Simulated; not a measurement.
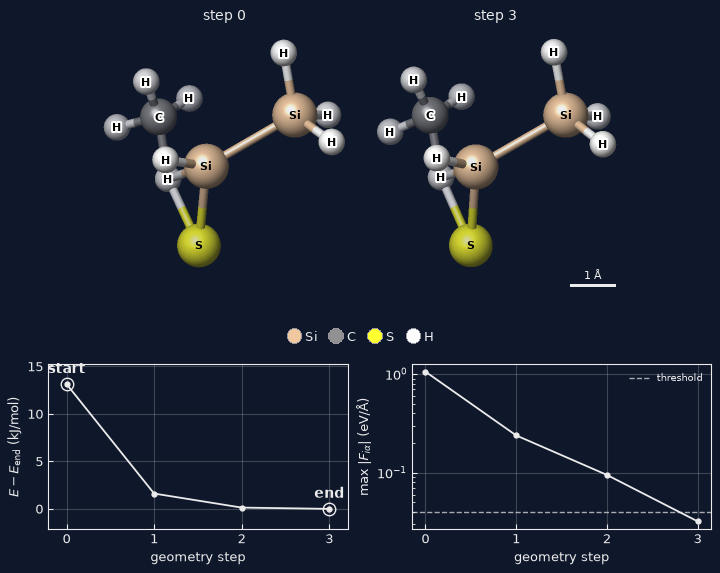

First and last geometry of a constrained relaxation of CH$_{8}$SSi$_{2}$, with the history of the run. The picture is a ball-and-stick view, seen at a tilt.

The reaction that was planned forms C2–H4 and breaks Si1–C2, S3–H4 (atoms numbered from 1 in input order).

Theory: RKS PBE0-D4/def2-SVP. (held fixed: the distance between atoms 2 (C) and 4 (H), the distance between atoms 1 (Si) and 2 (C), the distance between atoms 3 (S) and 4 (H), counting from 1; force threshold 0.04 eV/Å; at most 150 steps)

Read the history and describe the run.

Answer. It converged. After 3 geometry steps the energy has fallen by 13.1 kJ/mol. The largest force component left free by the constraints goes from 1.1 to 0.032 eV/Å. An H atom moves most after the best rigid fit: 0.11 Å. By element the largest moves are H 0.11 Å, C 0.04 Å, S 0.04 Å, Si 0.04 Å. Some distances before and after: H–Si 1.820 → 1.733 Å, Si–Si 2.312 → 2.347 Å, H–Si 1.466 → 1.498 Å, C–H 1.087 → 1.105 Å. Among the angles between lasting bonds that change: S–Si–H 115.1° → 119.6°, H–Si–H 112.9° → 117.0°, H–Si–Si 114.8° → 111.8°.

```
step  E − E(0), kJ/mol  largest force component, eV/Å
   0              0.00                         1.0561
   1            -11.52                         0.2387
   2            -13.00                         0.0949
   3            -13.14                         0.0321
```

Run time: the PBE0-D4/def2-SVP run behind this (12 atoms in its input) took 7 s on 4 threads of Arm Neoverse V2. The command was `dft run in.yaml --threads 4 --pin off --events-out ev --progress --plain --max-ram 9574MiB`. The host was shared with other jobs. The program was a development build.
